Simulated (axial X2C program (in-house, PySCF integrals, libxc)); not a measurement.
**Run report: RuLi⁺, relativistic diatomic calculation**

System: RuLi⁺, single determinant with M_S = 2 and |Λ| = 0 (not the lowest found).
Method: PBE0, spin-free X2C-1e, Ru dyall-cv3z, Li dyall-cv3z (cores contracted) (axial X2C program (in-house, PySCF integrals, libxc)).

**Results in brief**

- outcome: converged
- bond length rₑ: 2.773 Å
- ωₑ: 226.8 cm⁻¹
- energy at the minimum: −4537.34584 hartree
- depth below the fragments: 0.84 eV
- largest ⟨S²⟩ along the curve: 6.00
- hardware: 1 thread of Arm Neoverse V1, 24 GiB of memory available, shared host
- wall time: 4.6 s
- peak memory: 0.54 GiB

**Remarks**

Caveats: 9 of the 10 points asked for were kept.

**The input**
```
{"zs": [44, 3], "q": 1, "bas": ["dyall-cv3z", "dyall-cv3z"], "levels": ["PBE0", "HF", "PBE50"], "cc": true, "r0": 2.58, "thr": -2.0, "nmax": 90, "npts": 10, "nst": 2, "ntry": 6}
```

The line is the task of a batch: nuclear charges, charge, bases, the levels to run, a first guess of the distance and further settings. This report covers PBE0 without spin-orbit coupling. The log is that of the reference distance 2.798 Å, started from orbitals converged before.

Launched within a batch (the task file carries these settings):
```bash
python <driver script> task.json out
```

**Output**
```
spin-free X2C-1e  PBE0
basis functions 191  fitting functions 857  grid points 5087
iter        total energy     max residual
   1      -4537.345825203     5.52e-05
   2      -4537.345825239     2.53e-05
   3      -4537.345825248     1.72e-05
converged
one-electron -6297.15055712  Coulomb 1871.05033624  exact exchange -33.53709160  xc functional -102.67327039  nuclear repulsion 24.96475763
```

**The points of the curve**

```tsv
R (Å)	E (hartree)	dipole (D; origin at the first atom, positive when the second is positive)	highest filled (eV)	lowest empty (eV)
2.434	−4537.342224	7.15	−11.19	−8.17
2.546	−4537.344378	7.63	−11.07	−8.06
2.630	−4537.345307	8.00	−10.98	−7.97
2.714	−4537.345760	8.37	−10.88	−7.89
2.798	−4537.345825	8.75	−10.78	−7.80
2.896	−4537.345539	9.19	−10.67	−7.71
2.994	−4537.344925	9.63	−10.55	−7.61
3.120	−4537.343808	10.22	−10.40	−7.48
3.274	−4537.342085	10.94	−10.22	−7.33
```

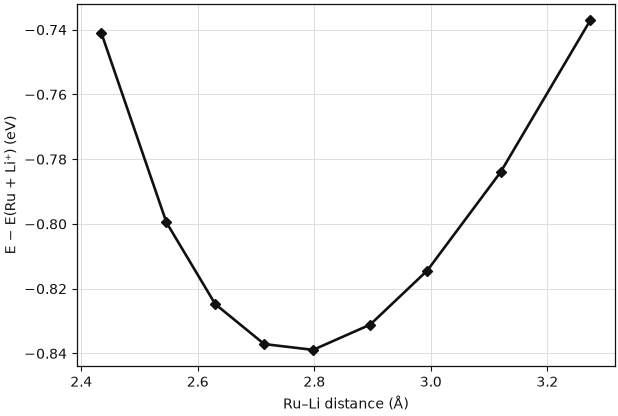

Energy at 9 bond lengths, for one set of occupations held fixed; the line joins the points. A polynomial of degree 6 through 9 points gives rₑ = 2.773 Å, ωₑ = 226.8 cm⁻¹, ωₑxₑ = 1.7 cm⁻¹ and Bₑ = 0.3339 cm⁻¹. The minimum lies 0.84 eV below Ru + Li⁺, each computed as one determinant at the same level.

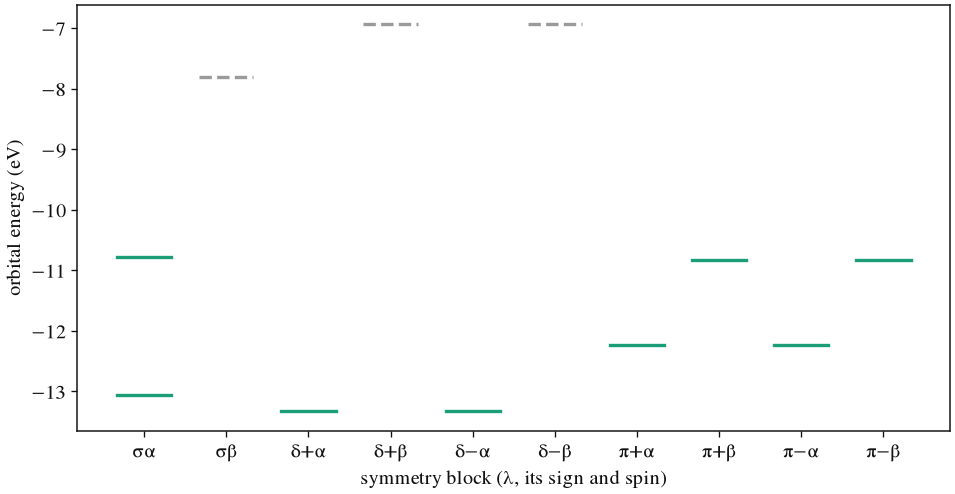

Orbital energies near the frontier at 2.80 Å, filled (solid) and empty (dashed); a label such as π−α means λ = −1 and α spin. The highest filled orbital (σα; 58 % Ru s, 18 % Li s) lies at −10.78 eV, the lowest empty one (σβ; 44 % Ru s, 26 % Li s) at −7.80 eV.
